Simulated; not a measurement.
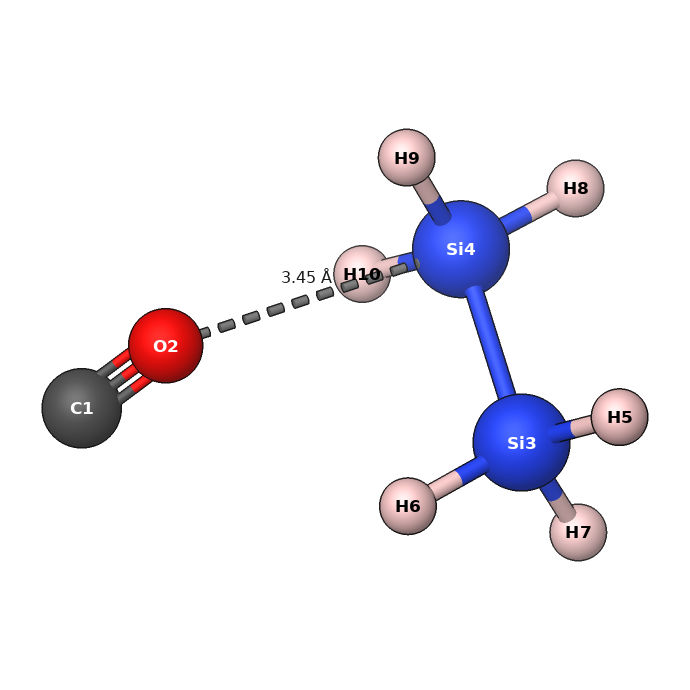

Two molecules or ions; the broken line marks their closest contact (measured against van der Waals radii). Geometry: a pair of rigid molecules at a changed separation. Program: an electronic-structure code.

Which two species are they?

Answer. CO and Si2H6 (`[C-]#[O+].[SiH3][SiH3]`).

Give the counterpoise-corrected interaction energy (kJ/mol, monomers kept as in the pair) with RHF-CCSD(T) (frozen core)/def2-TZVPPD.

```
                                level  interaction energy (kJ/mol)
RHF-CCSD(T) (frozen core)/def2-TZVPPD                         −2.1
```

Cost: 3 timed runs behind this (CCSD(T)/def2-TZVPPD; inputs of 2 to 10 atoms) took 36 s to 2 min of wall time each, on 4 threads of Arm Neoverse V2. The hosts were shared, and the program was a development build.
